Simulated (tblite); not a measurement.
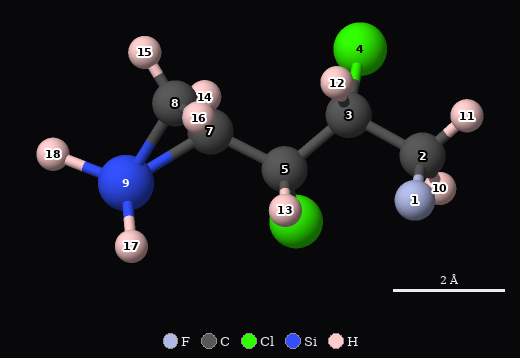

The input geometry (ball-and-stick view, seen on its broad side; atoms are numbered from 1 in the order of the input). Bond lengths as drawn: C–C 1.51 to 1.54 Å, C–Cl 1.79 to 1.81 Å, C–F 1.36 Å, C–H 1.07 to 1.10 Å, C–Si 1.84 to 1.89 Å and H–Si 1.48 to 1.49 Å.

**Geometry relaxation, with input and output: C₅H₉Cl₂FSi**

C₅H₉Cl₂FSi, computed with GFN2-xTB geometry optimisation, gas phase (tblite 0.8.0).

It belongs to a series of runs on one base structure; here: H on C replaced by CH2F.

The input:
```
{"job": {"kind": "relax", "xc": "GFN2-xTB", "basis": "xTB"}, "charge": 0, "multiplicity": 1}
F     -2.541000     1.544100     0.413300
C     -2.714700     0.243700     0.056700
C     -1.378000    -0.493300     0.265600
Cl    -1.626600    -2.238200    -0.048700
C     -0.250500     0.124000    -0.578400
Cl    -0.546500    -0.054200    -2.354500
C      1.098900    -0.470200    -0.271200
C      1.801600    -0.108800     1.010900
Si     2.626300     0.504100    -0.577400
H     -3.074000     0.204000    -0.961400
H     -3.492600    -0.175900     0.712600
H     -1.113000    -0.409600     1.320800
H     -0.239700     1.208300    -0.390000
H      1.172600    -1.508000    -0.591300
H      2.367100    -0.864700     1.520800
H      1.417900     0.691200     1.637500
H      2.550800     1.988700    -0.524000
H      3.932800    -0.179100    -0.652900
```

The first line tells a small driver script what to run in tblite; the rest is the geometry in Å.

Run as:
```bash
OMP_NUM_THREADS=1 python <driver script> task.json out
```

Output:
```
step      E/eV     max force
  0    -838.04338    2.297
  1    -838.14759    0.861
  2    -838.20552    0.631
  3    -838.26419    0.705
  4    -838.30616    0.784
  5    -838.35535    0.820
  6    -838.38514    0.549
  7    -838.40866    0.366
  8    -838.42325    0.392
  9    -838.43517    0.328
 10    -838.44673    0.281
 11    -838.45555    0.211
 12    -838.46031    0.126
 13    -838.46242    0.083
 14    -838.46370    0.076
 15    -838.46471    0.069
 16    -838.46554    0.068
 17    -838.46630    0.063
 18    -838.46703    0.072
 19    -838.46770    0.068
 20    -838.46830    0.061
 21    -838.46887    0.054
 22    -838.46944    0.057
 23    -838.47001    0.066
 24    -838.47056    0.057
 25    -838.47109    0.052
 26    -838.47158    0.052
 27    -838.47198    0.052
 28    -838.47228    0.041
 29    -838.47255    0.038
 30    -838.47285    0.042
 31    -838.47319    0.048
 32    -838.47351    0.051
 33    -838.47381    0.043
 34    -838.47413    0.051
 35    -838.47454    0.054
 36    -838.47511    0.067
 37    -838.47579    0.081
 38    -838.47650    0.070
 39    -838.47712    0.065
 40    -838.47769    0.083
 41    -838.47826    0.087
 42    -838.47881    0.066
 43    -838.47927    0.045
 44    -838.47963    0.039
 45    -838.47996    0.058
 46    -838.48031    0.058
 47    -838.48063    0.042
 48    -838.48087    0.036
 49    -838.48107    0.035
 50    -838.48129    0.038
 51    -838.48157    0.044
 52    -838.48185    0.036
 53    -838.48207    0.033
 54    -838.48225    0.052
 55    -838.48244    0.043
 56    -838.48268    0.035
 57    -838.48281    0.026
 58    -838.48289    0.024
 59    -838.48297    0.021
 60    -838.48306    0.027
 61    -838.48315    0.023
 62    -838.48324    0.021
 63    -838.48333    0.023
 64    -838.48345    0.033
 65    -838.48361    0.038
 66    -838.48375    0.029
 67    -838.48386    0.027
 68    -838.48396    0.024
 69    -838.48406    0.030
 70    -838.48415    0.027
 71    -838.48421    0.013
 72    -838.48424    0.011
 73    -838.48427    0.013
 74    -838.48430    0.015
 75    -838.48433    0.013
 76    -838.48435    0.012
 77    -838.48438    0.012
 78    -838.48442    0.018
 79    -838.48448    0.022
 80    -838.48454    0.018
 81    -838.48457    0.012
 82    -838.48459    0.010
 83    -838.48461    0.013
 84    -838.48464    0.012
 85    -838.48466    0.014
 86    -838.48468    0.009
```

Trajectory as extended XYZ (Å, eV, eV/Å), 12 of the 87 frames kept, from step=0 to step=86:
```
18
Properties=species:S:1:pos:R:3:forces:R:3 step=0 energy=-838.04338
F    -2.5410    1.5441    0.4133   -0.0440   0.3420   0.0300
C    -2.7147    0.2437    0.0567    0.0850  -0.6390   0.5220
C    -1.3780   -0.4933    0.2656   -0.3060   0.2110  -0.3970
Cl   -1.6266   -2.2382   -0.0487    0.0940   0.2940  -0.0900
C    -0.2505    0.1240   -0.5784    0.1250  -0.1290   0.1590
Cl   -0.5465   -0.0542   -2.3545   -0.1610  -0.0290   0.3530
C     1.0989   -0.4702   -0.2712   -1.0290  -0.7390  -0.4390
C     1.8016   -0.1088    1.0109    0.5760   0.6910   0.2030
Si    2.6263    0.5041   -0.5774    1.8120   1.3890   0.2530
H    -3.0740    0.2040   -0.9614    0.0950   0.0630  -0.4790
H    -3.4926   -0.1759    0.7126    0.1370   0.0430  -0.0020
H    -1.1130   -0.4096    1.3208    0.1790   0.0240   0.0310
H    -0.2397    1.2083   -0.3900   -0.1040  -0.2290   0.0260
H     1.1726   -1.5080   -0.5913   -0.2190  -0.0260   0.3310
H     2.3671   -0.8647    1.5208   -0.4680  -0.2890   0.3150
H     1.4179    0.6912    1.6375   -0.3290  -0.5790  -0.0150
H     2.5508    1.9887   -0.5240    0.0300  -0.6530  -0.4080
H     3.9328   -0.1791   -0.6529   -0.4730   0.2520  -0.3930
18
Properties=species:S:1:pos:R:3:forces:R:3 step=8 energy=-838.42325
F    -2.5741    1.5549    0.4124    0.0310   0.0040   0.0200
C    -2.7036    0.2348    0.0614    0.1210  -0.0320   0.0110
C    -1.3610   -0.4789    0.2653    0.0170   0.0400   0.0420
Cl   -1.6115   -2.2056   -0.0940    0.0490   0.0560   0.0010
C    -0.2171    0.1225   -0.5623   -0.1800   0.0760  -0.0230
Cl   -0.6126   -0.0700   -2.3072    0.0610   0.0210   0.0170
C     1.1468   -0.4547   -0.2934   -0.2100   0.0280   0.0820
C     1.8293   -0.0901    1.0355    0.0030   0.0730  -0.0470
Si    2.7386    0.5743   -0.4758   -0.0470  -0.0210   0.1260
H    -3.0248    0.2088   -0.9853    0.0570  -0.0330   0.0420
H    -3.4768   -0.1870    0.7155    0.0860  -0.0400  -0.1010
H    -1.0766   -0.4029    1.3189    0.0100  -0.0660   0.0460
H    -0.2476    1.1972   -0.3660    0.1250   0.0830  -0.0290
H     1.1458   -1.5169   -0.5047    0.1400  -0.0610  -0.1010
H     2.2285   -0.9248    1.5932   -0.0560  -0.0130   0.0160
H     1.2874    0.5892    1.6749   -0.0730   0.0380   0.0540
H     2.5657    2.0172   -0.6805    0.0920  -0.3710  -0.0890
H     3.9548   -0.1617   -0.8195   -0.2270   0.2180  -0.0680
18
Properties=species:S:1:pos:R:3:forces:R:3 step=16 energy=-838.46554
F    -2.5696    1.5546    0.4226   -0.0220  -0.0240   0.0260
C    -2.6868    0.2349    0.0655    0.0500  -0.0210   0.0060
C    -1.3480   -0.4675    0.2777    0.0110  -0.0220   0.0070
Cl   -1.5876   -2.1894   -0.1050    0.0270  -0.0280  -0.0050
C    -0.2177    0.1372   -0.5567   -0.0580   0.0190  -0.0290
Cl   -0.6091   -0.0601   -2.2987    0.0280   0.0200  -0.0180
C     1.1319   -0.4558   -0.2798   -0.0430  -0.0070  -0.0050
C     1.7945   -0.0918    1.0609    0.0290   0.0090  -0.0130
Si    2.7212    0.5595   -0.4435    0.0060   0.0140   0.0050
H    -2.9857    0.2037   -0.9873    0.0120   0.0180   0.0350
H    -3.4625   -0.2069    0.7005    0.0190   0.0260  -0.0470
H    -1.0630   -0.4164    1.3328    0.0050   0.0190   0.0090
H    -0.2196    1.2153   -0.3718    0.0230   0.0200   0.0200
H     1.1623   -1.5133   -0.5160   -0.0290  -0.0350  -0.0040
H     2.1793   -0.9336    1.6181   -0.0070   0.0040   0.0460
H     1.2429    0.5854    1.6989   -0.0100   0.0110  -0.0260
H     2.5854    1.9703   -0.7476   -0.0310   0.0090  -0.0090
H     3.9233   -0.1197   -0.8822   -0.0090  -0.0330   0.0030
18
Properties=species:S:1:pos:R:3:forces:R:3 step=23 energy=-838.47001
F    -2.5683    1.5451    0.4474    0.0130  -0.0080   0.0130
C    -2.6777    0.2312    0.0679    0.0010  -0.0200  -0.0020
C    -1.3399   -0.4704    0.2786    0.0040   0.0230  -0.0160
Cl   -1.5618   -2.1958   -0.1052   -0.0010   0.0280   0.0090
C    -0.2157    0.1428   -0.5573   -0.0150   0.0050  -0.0130
Cl   -0.5947   -0.0394   -2.3055   -0.0100   0.0180   0.0450
C     1.1281   -0.4616   -0.2806   -0.0280  -0.0090   0.0110
C     1.7894   -0.0917    1.0600   -0.0290   0.0140   0.0010
Si    2.7140    0.5556   -0.4450    0.0270   0.0080  -0.0330
H    -2.9659    0.2146   -0.9867   -0.0020   0.0280  -0.0210
H    -3.4628   -0.2143    0.6854    0.0040  -0.0370  -0.0020
H    -1.0527   -0.4116    1.3334    0.0020  -0.0120  -0.0130
H    -0.2100    1.2198   -0.3629   -0.0060  -0.0080   0.0080
H     1.1403   -1.5198   -0.5168    0.0330  -0.0180   0.0170
H     2.1631   -0.9216    1.6416    0.0210  -0.0290  -0.0150
H     1.2330    0.5947    1.6817   -0.0350   0.0550   0.0130
H     2.5658    1.9634   -0.7618   -0.0100  -0.0110   0.0000
H     3.9069   -0.1345   -0.8858    0.0330  -0.0280  -0.0050
18
Properties=species:S:1:pos:R:3:forces:R:3 step=31 energy=-838.47319
F    -2.5696    1.5299    0.4812   -0.0120   0.0120   0.0310
C    -2.6736    0.2265    0.0660   -0.0020  -0.0040   0.0090
C    -1.3354   -0.4713    0.2752    0.0130   0.0170  -0.0140
Cl   -1.5466   -2.1969   -0.1064   -0.0130   0.0040  -0.0070
C    -0.2132    0.1469   -0.5562    0.0050  -0.0030  -0.0270
Cl   -0.5966   -0.0112   -2.3042    0.0000   0.0000   0.0190
C     1.1257   -0.4663   -0.2787   -0.0010   0.0140  -0.0140
C     1.7814   -0.0773    1.0581   -0.0130  -0.0180  -0.0090
Si    2.7161    0.5421   -0.4530    0.0160   0.0240  -0.0300
H    -2.9522    0.2421   -0.9913   -0.0010  -0.0060  -0.0100
H    -3.4589   -0.2419    0.6654   -0.0250  -0.0100  -0.0070
H    -1.0467   -0.4096    1.3294   -0.0190  -0.0180   0.0010
H    -0.2028    1.2220   -0.3486    0.0010  -0.0240   0.0000
H     1.1383   -1.5284   -0.5001   -0.0060   0.0170   0.0160
H     2.1512   -0.9045    1.6447    0.0230  -0.0170   0.0390
H     1.2195    0.6176    1.6670    0.0100   0.0210   0.0080
H     2.5469    1.9468   -0.7753    0.0290  -0.0200  -0.0190
H     3.9075   -0.1603   -0.8850   -0.0050   0.0120   0.0130
18
Properties=species:S:1:pos:R:3:forces:R:3 step=39 energy=-838.47712
F    -2.6019    1.4980    0.5659   -0.0080   0.0080  -0.0170
C    -2.6801    0.2219    0.0685   -0.0030  -0.0140   0.0030
C    -1.3402   -0.4739    0.2669    0.0210  -0.0080   0.0130
Cl   -1.5527   -2.1942   -0.1300   -0.0060  -0.0480  -0.0440
C    -0.2133    0.1486   -0.5555    0.0250   0.0090   0.0260
Cl   -0.6048    0.0235   -2.3052    0.0420  -0.0280   0.0330
C     1.1246   -0.4685   -0.2741    0.0060   0.0050   0.0200
C     1.7851   -0.0564    1.0562   -0.0140   0.0090  -0.0130
Si    2.7239    0.5248   -0.4670    0.0180   0.0190  -0.0370
H    -2.9331    0.2901   -0.9930   -0.0180   0.0440  -0.0100
H    -3.4735   -0.2912    0.6189   -0.0190  -0.0050   0.0050
H    -1.0592   -0.4284    1.3228    0.0230   0.0090   0.0320
H    -0.1914    1.2195   -0.3329   -0.0370   0.0150   0.0040
H     1.1328   -1.5355   -0.4691   -0.0160   0.0130  -0.0080
H     2.1483   -0.8686    1.6693    0.0030  -0.0040  -0.0130
H     1.2342    0.6632    1.6462   -0.0190   0.0070   0.0110
H     2.5713    1.9212   -0.8332    0.0190  -0.0300  -0.0030
H     3.9209   -0.1876   -0.8664   -0.0160  -0.0020  -0.0030
18
Properties=species:S:1:pos:R:3:forces:R:3 step=47 energy=-838.48063
F    -2.6342    1.4625    0.6419    0.0180   0.0010   0.0120
C    -2.6868    0.2157    0.0718   -0.0080   0.0030  -0.0010
C    -1.3456   -0.4829    0.2637    0.0030   0.0110  -0.0110
Cl   -1.5546   -2.1955   -0.1729   -0.0030  -0.0280  -0.0140
C    -0.2150    0.1539   -0.5428    0.0220   0.0140   0.0080
Cl   -0.5836    0.0352   -2.2948   -0.0150  -0.0050  -0.0350
C     1.1224   -0.4623   -0.2621   -0.0020  -0.0120   0.0400
C     1.7918   -0.0276    1.0549   -0.0080   0.0030  -0.0020
Si    2.7314    0.5074   -0.4861    0.0190   0.0270   0.0000
H    -2.9185    0.3516   -0.9883    0.0070  -0.0100  -0.0160
H    -3.4899   -0.3350    0.5701   -0.0040   0.0080   0.0110
H    -1.0669   -0.4537    1.3220   -0.0100  -0.0160   0.0030
H    -0.2030    1.2227   -0.3108   -0.0160   0.0250  -0.0030
H     1.1178   -1.5319   -0.4413    0.0080  -0.0060   0.0090
H     2.1504   -0.8296    1.6843    0.0080   0.0040  -0.0040
H     1.2425    0.7065    1.6290    0.0080   0.0050   0.0150
H     2.6060    1.8929   -0.8959   -0.0020  -0.0040   0.0020
H     3.9272   -0.2234   -0.8544   -0.0250  -0.0190  -0.0140
18
Properties=species:S:1:pos:R:3:forces:R:3 step=55 energy=-838.48244
F    -2.6296    1.4508    0.6640    0.0110  -0.0140  -0.0230
C    -2.6882    0.2136    0.0714   -0.0120   0.0100   0.0030
C    -1.3497   -0.4916    0.2570   -0.0090   0.0160   0.0020
Cl   -1.5557   -2.1995   -0.2015   -0.0070  -0.0080  -0.0150
C    -0.2176    0.1578   -0.5388    0.0080  -0.0110   0.0150
Cl   -0.5734    0.0311   -2.2949   -0.0120   0.0080  -0.0170
C     1.1207   -0.4526   -0.2504   -0.0070  -0.0100   0.0410
C     1.7977   -0.0115    1.0612   -0.0080  -0.0060  -0.0120
Si    2.7329    0.5077   -0.4879    0.0080   0.0190  -0.0130
H    -2.9127    0.3661   -0.9888   -0.0080   0.0020   0.0190
H    -3.4967   -0.3380    0.5610    0.0120   0.0000  -0.0160
H    -1.0791   -0.4782    1.3175    0.0200  -0.0040   0.0030
H    -0.2202    1.2284   -0.3109    0.0100  -0.0160   0.0090
H     1.1167   -1.5241   -0.4213    0.0010   0.0070   0.0090
H     2.1645   -0.8133    1.6864   -0.0130   0.0100   0.0090
H     1.2544    0.7234    1.6404    0.0110  -0.0020  -0.0080
H     2.6193    1.8892   -0.9130    0.0010  -0.0020   0.0040
H     3.9078   -0.2531   -0.8633   -0.0070   0.0010  -0.0090
18
Properties=species:S:1:pos:R:3:forces:R:3 step=63 energy=-838.48333
F    -2.6327    1.4327    0.6929    0.0040   0.0100   0.0060
C    -2.6888    0.2105    0.0716   -0.0080   0.0080  -0.0010
C    -1.3520   -0.4996    0.2505   -0.0160   0.0010   0.0030
Cl   -1.5602   -2.2002   -0.2328   -0.0060  -0.0190  -0.0110
C    -0.2171    0.1572   -0.5333   -0.0080  -0.0020   0.0140
Cl   -0.5689    0.0458   -2.2929    0.0120   0.0090   0.0030
C     1.1193   -0.4521   -0.2381   -0.0100   0.0010   0.0110
C     1.8026    0.0069    1.0641   -0.0130  -0.0100  -0.0110
Si    2.7319    0.5011   -0.4973    0.0170   0.0060   0.0020
H    -2.9072    0.3913   -0.9847    0.0060  -0.0110  -0.0150
H    -3.5024   -0.3527    0.5379    0.0080   0.0000   0.0130
H    -1.0800   -0.5012    1.3109   -0.0050  -0.0040   0.0050
H    -0.2216    1.2252   -0.2953    0.0070   0.0000  -0.0030
H     1.1141   -1.5259   -0.3936    0.0010   0.0080   0.0060
H     2.1641   -0.7874    1.7017    0.0050   0.0070   0.0030
H     1.2667    0.7539    1.6348   -0.0030  -0.0010  -0.0170
H     2.6294    1.8790   -0.9362   -0.0040  -0.0060   0.0030
H     3.8941   -0.2782   -0.8718    0.0130   0.0020  -0.0110
18
Properties=species:S:1:pos:R:3:forces:R:3 step=70 energy=-838.48415
F    -2.6238    1.4364    0.6861    0.0040  -0.0100  -0.0080
C    -2.6897    0.2109    0.0712    0.0020   0.0050  -0.0030
C    -1.3572   -0.5077    0.2471    0.0010  -0.0160   0.0010
Cl   -1.5744   -2.2023   -0.2598    0.0020   0.0130   0.0030
C    -0.2174    0.1537   -0.5260    0.0020   0.0010   0.0150
Cl   -0.5574    0.0551   -2.2886    0.0010   0.0060   0.0010
C     1.1192   -0.4534   -0.2281    0.0090   0.0000  -0.0200
C     1.8069    0.0144    1.0666    0.0060   0.0040   0.0020
Si    2.7327    0.4980   -0.5009   -0.0140  -0.0210   0.0100
H    -2.9083    0.3858   -0.9867   -0.0080  -0.0030   0.0110
H    -3.5038   -0.3452    0.5455    0.0040   0.0070  -0.0050
H    -1.0874   -0.5251    1.3081   -0.0070  -0.0020  -0.0040
H    -0.2219    1.2199   -0.2816   -0.0050   0.0090   0.0000
H     1.1154   -1.5279   -0.3760   -0.0020  -0.0050  -0.0020
H     2.1674   -0.7729    1.7134    0.0000   0.0100   0.0000
H     1.2730    0.7707    1.6267    0.0050  -0.0040   0.0040
H     2.6295    1.8772   -0.9336   -0.0070   0.0050  -0.0090
H     3.8886   -0.2814   -0.8952    0.0080   0.0020   0.0060
18
Properties=species:S:1:pos:R:3:forces:R:3 step=78 energy=-838.48442
F    -2.6210    1.4302    0.6936   -0.0010   0.0070  -0.0070
C    -2.6898    0.2095    0.0703   -0.0030   0.0040   0.0010
C    -1.3588   -0.5121    0.2442   -0.0040  -0.0140   0.0010
Cl   -1.5765   -2.2023   -0.2752    0.0040   0.0050  -0.0030
C    -0.2167    0.1548   -0.5209   -0.0030  -0.0040   0.0100
Cl   -0.5538    0.0682   -2.2844    0.0000   0.0000  -0.0140
C     1.1192   -0.4546   -0.2238    0.0020   0.0040  -0.0070
C     1.8096    0.0211    1.0668    0.0090   0.0060   0.0080
Si    2.7340    0.4923   -0.5050   -0.0130  -0.0120   0.0050
H    -2.9092    0.3911   -0.9860    0.0030   0.0010   0.0020
H    -3.5056   -0.3472    0.5403   -0.0020  -0.0040   0.0040
H    -1.0943   -0.5381    1.3064    0.0050   0.0020  -0.0050
H    -0.2237    1.2201   -0.2717    0.0060  -0.0020   0.0090
H     1.1122   -1.5301   -0.3659   -0.0010   0.0040   0.0020
H     2.1697   -0.7597    1.7214    0.0040  -0.0070  -0.0070
H     1.2776    0.7822    1.6221   -0.0010   0.0030   0.0010
H     2.6271    1.8679   -0.9482   -0.0030   0.0070  -0.0090
H     3.8913   -0.2870   -0.8958    0.0000   0.0000   0.0080
18
Properties=species:S:1:pos:R:3:forces:R:3 step=86 energy=-838.48468
F    -2.6146    1.4339    0.6845   -0.0060  -0.0040   0.0050
C    -2.6908    0.2091    0.0700    0.0050  -0.0010  -0.0050
C    -1.3614   -0.5163    0.2420    0.0060   0.0000   0.0000
Cl   -1.5780   -2.2023   -0.2897   -0.0050   0.0050   0.0010
C    -0.2173    0.1551   -0.5160    0.0030  -0.0020  -0.0020
Cl   -0.5502    0.0793   -2.2821    0.0010   0.0040   0.0030
C     1.1184   -0.4553   -0.2199   -0.0010   0.0000   0.0090
C     1.8124    0.0243    1.0680    0.0040   0.0030   0.0020
Si    2.7318    0.4912   -0.5077   -0.0030  -0.0010  -0.0020
H    -2.9125    0.3862   -0.9864   -0.0030  -0.0040  -0.0060
H    -3.5069   -0.3425    0.5460    0.0030   0.0050   0.0020
H    -1.0979   -0.5489    1.3041    0.0020  -0.0010   0.0020
H    -0.2239    1.2188   -0.2592    0.0020  -0.0050  -0.0020
H     1.1102   -1.5313   -0.3576   -0.0030   0.0030  -0.0020
H     2.1763   -0.7564    1.7207    0.0020   0.0010  -0.0020
H     1.2825    0.7858    1.6248   -0.0040  -0.0040  -0.0010
H     2.6195    1.8624   -0.9642    0.0000   0.0010  -0.0010
H     3.8934   -0.2865   -0.8890   -0.0020  -0.0020   0.0010
```

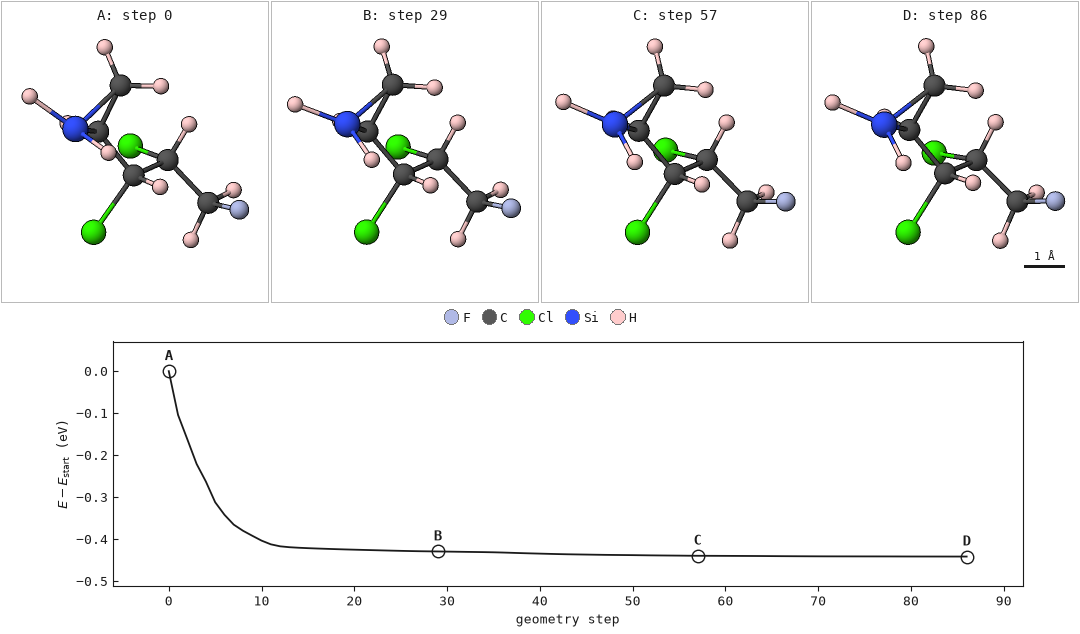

Frames of the relaxation (ball-and-stick view, seen at a tilt) above the curves, on which the letters mark them (steps are counted from 0).

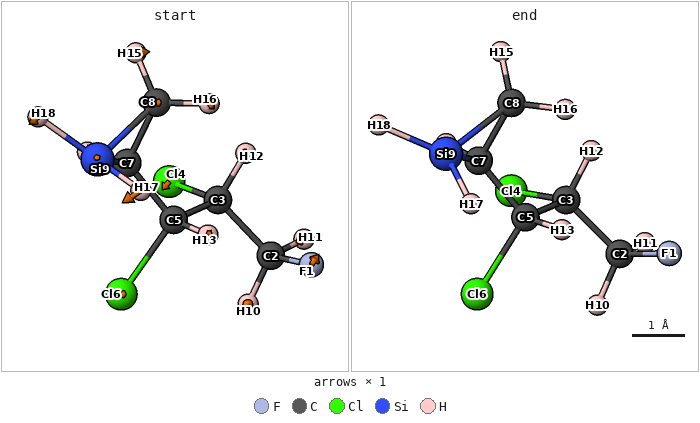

Before (left) and after (right) the relaxation, at one scale (ball-and-stick view, seen at a tilt). The orange arrows give the displacements, at true length. The atom that moves furthest after the best rigid fit is H17 (0.47 Å). Largest moves by element: H 0.47 Å, F 0.30 Å, Cl 0.24 Å, C 0.15 Å, Si 0.13 Å. Distances before and after: C7–Si9 1.837 → 1.893 Å, Si9–H17 1.487 → 1.450 Å, C7–C8 1.506 → 1.540 Å, Si9–H18 1.476 → 1.449 Å. Among the angles that change: C8–Si9–H18 106.2° → 118.6°, C8–Si9–H17 105.7° → 117.4°, Si9–C8–H15 113.4° → 121.3°. Over 86 geometry steps the energy falls by 0.441 eV. Largest force component: 1.8 eV/Å at the start, 0.009 eV/Å at the end. (Atoms are counted from 1 in the order of the input.)

Summary:

| quantity | value |
| --- | --- |
| outcome | converged |
| total energy | −838.4847 eV |
| hardware | 1 CPU thread, shared host |
| wall time | 1.4 s |
| peak memory | 0.18 GiB |

Hardware: one thread of Arm Neoverse N1. The machine was shared with other jobs.
